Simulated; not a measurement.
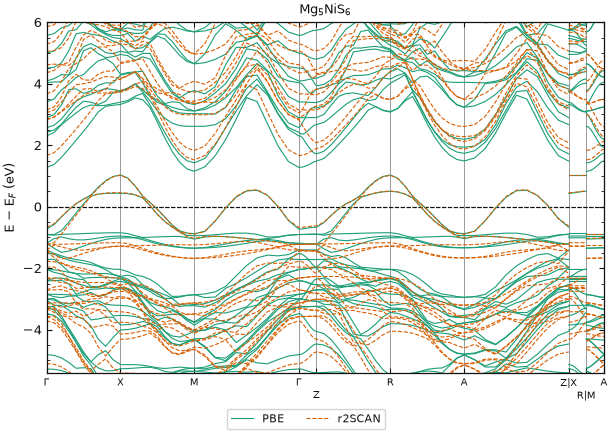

Band structures of Mg₅NiS₆, space group P4/mmm, 12 atoms in the cell, by two methods on the same cell. Each is counted from its own Fermi level.

Question: How do the methods compare?

Answer: Both give a metal. The 4 bands that come within 1 eV of the Fermi level differ by 0.17 eV on average and by 0.34 eV at most (between M and Γ).

Settings. PBE: DFT PBE, scalar-relativistic, plane waves, PAW, no spin polarisation, 10×10×4 k mesh, 420 eV cutoff, Gaussian smearing of 0.1 eV. r2SCAN: DFT r2SCAN, scalar-relativistic, plane waves, PAW, no spin polarisation, 10×10×4 k mesh, 500 eV cutoff, Gaussian smearing of 0.1 eV.

The run has no spin polarisation, so a magnetic state may lie lower. The structure is an invented one, so it need not be a known or stable phase.

Wall-clock times with 12 atoms in the input: PBE single point, 3.2 min; r2SCAN single point, 5.9 min. They ran on one thread of Arm Neoverse V2. Each time covers all that its run computed. The hosts were shared, so the times are rough. The program was a development build.
